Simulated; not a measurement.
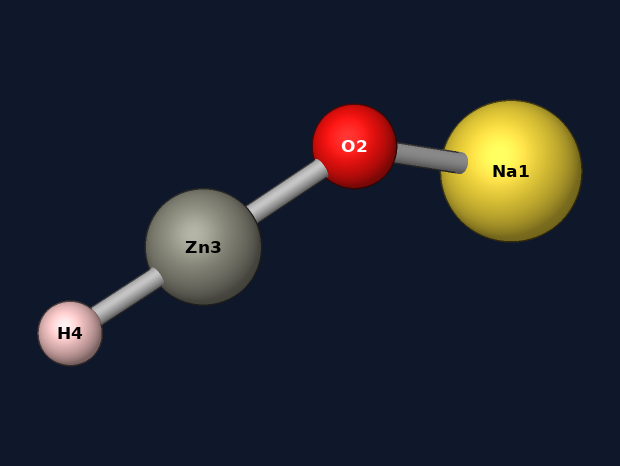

The questions are on Mulliken charges. The computed structure is the end point of a PBE-D4/def2-SVP optimisation. No frequency run is at hand to confirm it as a minimum. Properties computed with RKS PBE-D4/def2-SVP.

Give the Mulliken charges atom by atom.

```json
{"atom": "Na1", "value (e)": "0.50"}
{"atom": "O2", "value (e)": "−0.70"}
{"atom": "Zn3", "value (e)": "0.36"}
{"atom": "H4", "value (e)": "−0.17"}
```

Mulliken values depend strongly on the basis set and can even reverse the polarity of a bond.

Time and hardware: the run behind this (4 atoms in its input) took 18 s of wall time on 2 threads of Arm Neoverse V2. The host was shared with other jobs. The program was a development build.
